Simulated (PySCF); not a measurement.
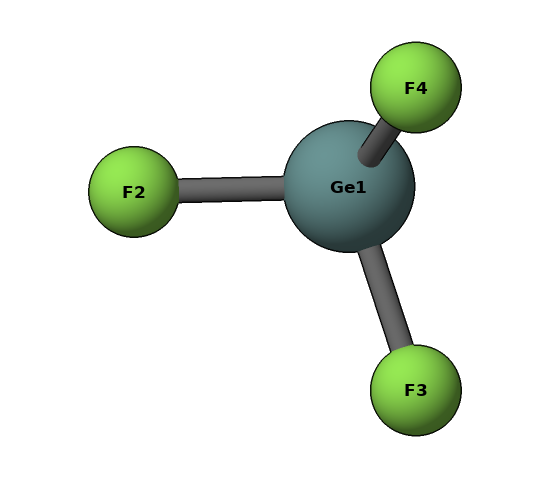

The questions are on atomic polar tensor charges. State: neutral, doublet. The computed structure is the end point of a PBE0/def2-TZVP optimisation. Level of theory: UKS-based PBE0, Ge def2-TZVP, F def2-TZVP; non-relativistic; density fitting (PySCF 2.14.0).

List the atomic polar tensor charges.

```
atom  value (e)
 Ge1       1.77
  F2      −0.59
  F3      −0.59
  F4      −0.59
```

Cost: the PySCF run behind this (4 atoms in its input) took 54 s on 4 threads of Arm Neoverse V2. The host was shared with other jobs.
